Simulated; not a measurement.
# CH₆Si + HF: a complex and its separated parts

Computed with an electronic-structure code, Gaussian basis. Level: PBE0-D4/def2-TZVP structures, single points in def2-TZVPP, no counterpoise correction.

Levels: SPW92, PBE-D4, BLYP-D4, r2SCAN-D4, B97M-V, PBE0-D4, B3LYP-D4, r2SCAN0-D4, BHLYP-D4, CAM-B3LYP-D4, wB97X-V, wB97M-V, B2PLYP, PBE-QIDH, RPA on PBE, Hartree-Fock, MP2, CCSD, CCSD(T).

Cores are frozen in the correlated methods. B3LYP uses VWN-RPA correlation. B2PLYP carries no dispersion term here.

### Step 1. The starting structure

The complex: 10 atoms, charge 0, spin multiplicity 1.

Atoms are counted from 1 here; the program's logs count them from 0.

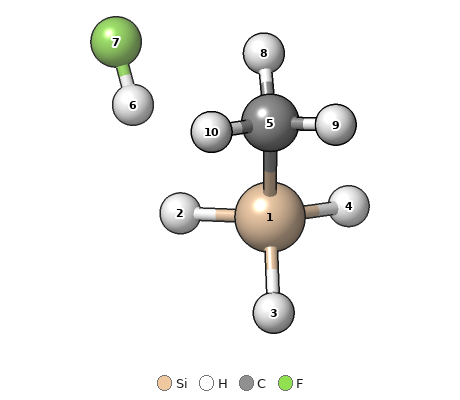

As it starts; silicon light orange, hydrogen white, carbon grey, fluorine green; atoms are numbered from 1 in the order of the file.

Coordinates:

| atom | x (Å) | y (Å) | z (Å) |
| --- | --- | --- | --- |
| Si1 | -0.36751 | -0.92585 | -0.29284 |
| H2 | 1.08239 | -1.18762 | -0.00497 |
| H3 | -0.65438 | -1.59426 | -1.58798 |
| H4 | -1.14478 | -1.58867 | 0.78486 |
| C5 | -0.68935 | 0.90905 | -0.36124 |
| H6 | 1.87522 | -0.07545 | 1.01119 |
| F7 | 2.16582 | 0.59864 | 1.57915 |
| H8 | -0.42073 | 1.38287 | 0.58501 |
| H9 | -1.74541 | 1.10505 | -0.55925 |
| H10 | -0.10116 | 1.37624 | -1.15393 |

Its parts: CH₆Si holds atoms 1, 2, 3, 4, 5, 8, 9, 10; HF holds atoms 6, 7. Each part counts its atoms afresh in its own runs.

### Step 2. Relaxing CH₆Si alone

The input, relax-a/in.yaml:

```yaml
crystal:
  periodic: [false, false, false]
  atoms:
    - {symbol: Si, position_ang: [-0.367505, -0.925852, -0.292843]}
    - {symbol: H, position_ang: [1.082392, -1.187617, -0.004968]}
    - {symbol: H, position_ang: [-0.654385, -1.594261, -1.587983]}
    - {symbol: H, position_ang: [-1.144784, -1.588668, 0.784860]}
    - {symbol: C, position_ang: [-0.689351, 0.909049, -0.361238]}
    - {symbol: H, position_ang: [-0.420730, 1.382867, 0.585008]}
    - {symbol: H, position_ang: [-1.745409, 1.105050, -0.559252]}
    - {symbol: H, position_ang: [-0.101164, 1.376241, -1.153932]}
basis:
  gaussian: {orbitals: def2-TZVP}
hamiltonian: {xc: pbe0, dispersion: d4}
relax: {f_tol: 0.005, max_steps: 200}
```

Command:

```
dft run in.yaml --threads 2 --pin off --events-out ev --progress --plain --max-ram 4352MiB
```

**Question.** How long does this run take on 2 threads of Arm Neoverse V2, shared host?

About 5.5 s.
